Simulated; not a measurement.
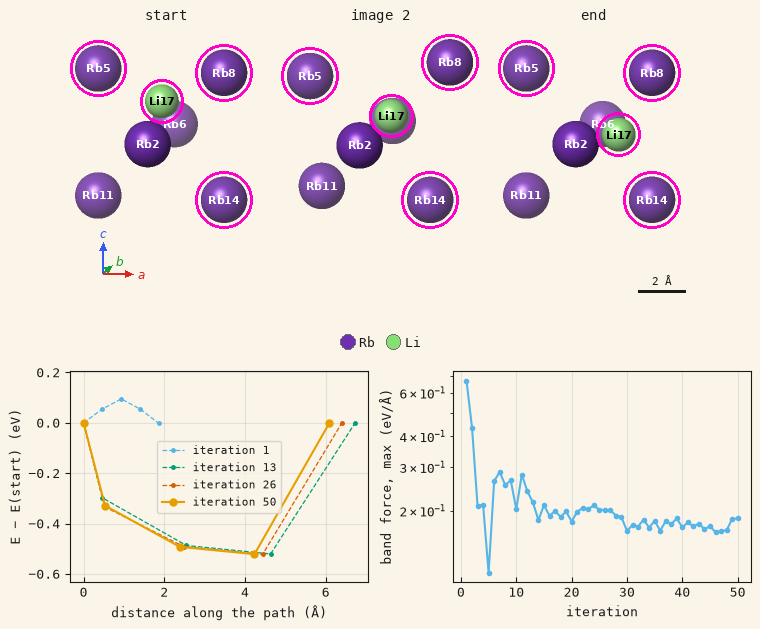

A nudged-elastic-band calculation for Rb with an interstitial Li (17 atoms in the cell). Images are numbered from 0 (start) to 4 (end). The plot follows the band through its iterations. The picture is a spheres-only view of the atoms within 5.2 Å of the middle of the path, seen slightly off an axis. The atoms that move most are ringed.

Level of theory: DFT PBEsol, scalar-relativistic, plane waves, PAW.

Input
```yaml
crystal:
  lattice:
    - [11.18, 0.0, 0.0]
    - [0.0, 11.18, 0.0]
    - [0.0, 0.0, 11.18]
  atoms:
    - { symbol: Rb, position: [0.0, 0.0, 0.0] }
    - { symbol: Rb, position: [0.5, 0.0, 0.0] }
    - { symbol: Rb, position: [0.0, 0.5, 0.0] }
    - { symbol: Rb, position: [0.0, 0.0, 0.5] }
    - { symbol: Rb, position: [0.25, 0.25, 0.25] }
    - { symbol: Rb, position: [0.5, 0.5, 0.0] }
    - { symbol: Rb, position: [0.5, 0.0, 0.5] }
    - { symbol: Rb, position: [0.75, 0.25, 0.25] }
    - { symbol: Rb, position: [0.0, 0.5, 0.5] }
    - { symbol: Rb, position: [0.25, 0.75, 0.25] }
    - { symbol: Rb, position: [0.25, 0.25, 0.75] }
    - { symbol: Rb, position: [0.5, 0.5, 0.5] }
    - { symbol: Rb, position: [0.75, 0.75, 0.25] }
    - { symbol: Rb, position: [0.75, 0.25, 0.75] }
    - { symbol: Rb, position: [0.25, 0.75, 0.75] }
    - { symbol: Rb, position: [0.75, 0.75, 0.75] }
    - { symbol: Li, position: [0.5042842, 0.2434735, 0.1307539] }
basis:
  ecutwfc: 420.0
kpoints:
  mp_grid: { grid: [2, 2, 2] }
hamiltonian:
  xc: pbesol
scf:
  occupations: { method: fermi_dirac, width: 0.15 }
  lower_state_search: "off"
  max_iter: 88
neb:
  images: 3
  f_tol: 0.05
  max_iterations: 50
  order_check: false
  final_atoms:
    - { symbol: Rb, position: [0.0, 0.0, 0.0] }
    - { symbol: Rb, position: [0.5, 0.0, 0.0] }
    - { symbol: Rb, position: [0.0, 0.5, 0.0] }
    - { symbol: Rb, position: [0.0, 0.0, 0.5] }
    - { symbol: Rb, position: [0.25, 0.25, 0.25] }
    - { symbol: Rb, position: [0.5, 0.5, 0.0] }
    - { symbol: Rb, position: [0.5, 0.0, 0.5] }
    - { symbol: Rb, position: [0.75, 0.25, 0.25] }
    - { symbol: Rb, position: [0.0, 0.5, 0.5] }
    - { symbol: Rb, position: [0.25, 0.75, 0.25] }
    - { symbol: Rb, position: [0.25, 0.25, 0.75] }
    - { symbol: Rb, position: [0.5, 0.5, 0.5] }
    - { symbol: Rb, position: [0.75, 0.75, 0.25] }
    - { symbol: Rb, position: [0.75, 0.25, 0.75] }
    - { symbol: Rb, position: [0.25, 0.75, 0.75] }
    - { symbol: Rb, position: [0.75, 0.75, 0.75] }
    - { symbol: Li, position: [0.6186920342, 0.2455134858, 0.0025840279] }
```

Launched with:
```bash
dft run input.yaml --threads 4 --pin off --max-ram 10240MiB --backend cpu --events-out ev --progress --plain --runs-dir out
```

Q: How did the profile develop, and is the result final?

A: The result isn't final. The band hadn't converged when the run stopped after 50 iterations. The largest component of the band force went from 0.67 to 0.19 eV/Å. The end points weren't relaxed, so energies relative to them aren't barriers between minima. The first iteration put the highest image at 0.10 eV. Relative to the start the highest point is image 0 at 0.00 eV and the end lies at 0.00 eV, but the profile dips to −0.52 eV at image 3 on the way, so there may be an intermediate minimum, or an end is no minimum.

The PBEsol path search behind this (17 atoms in its input) lasted 21 min of wall time on 4 threads of Intel Xeon 6975P-C (Granite Rapids), with a peak memory of 5.4 GiB. The host was shared, and the program was a development build.
